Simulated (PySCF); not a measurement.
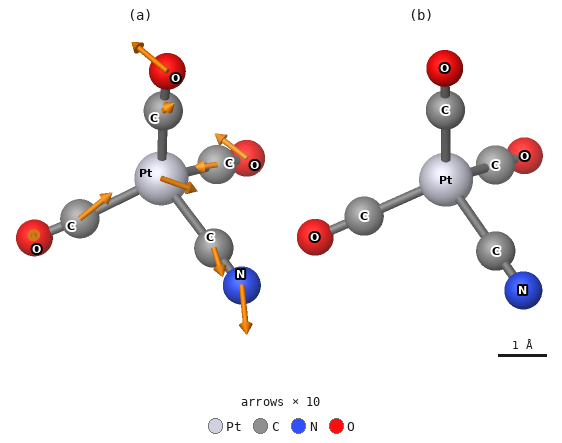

The structure of PtC$_{4}$NO$_{3}$ (charge −1) before (left) and after (right) a relaxation, at one scale. The orange arrows give the displacements, 10 times their true length.

A ball-and-stick model, seen from a free direction.

The start comes from GFN2-xTB. Its atoms were then displaced at random by about 0.03 Å.

Method: PySCF, PBE0-D3(BJ)/def2-SVP geometry optimisation, gas phase. 

What changed between the two?

Over 14 geometry steps the energy falls by 19.5 kcal/mol. The atom that moves furthest after the best rigid fit is the N atom (0.12 Å). Largest moves by element: N 0.12 Å, O 0.11 Å, C 0.09 Å, Pt 0.09 Å. Near-neighbour distances that change, for instance: C–Pt 2.047 → 1.936 Å, C–O 1.060 → 1.152 Å, C–Pt 1.867 → 1.935 Å, C–Pt 1.974 → 1.936 Å. Bond angles that change, for instance: C–Pt–C 99.3° → 104.0°, C–Pt–C 118.7° → 114.4°, Pt–C–O 175.4° → 179.2°.

Limits of the set-up: the basis has no diffuse functions, which an anion needs.

Run time: the PBE0-D3(BJ)/def2-SVP geometry optimisation behind this (9 atoms in its input) took 7.3 min of wall time on one thread of Intel Xeon at 2.5 GHz, with a peak memory of 0.56 GiB. The host was shared with other jobs, which can slow a run.
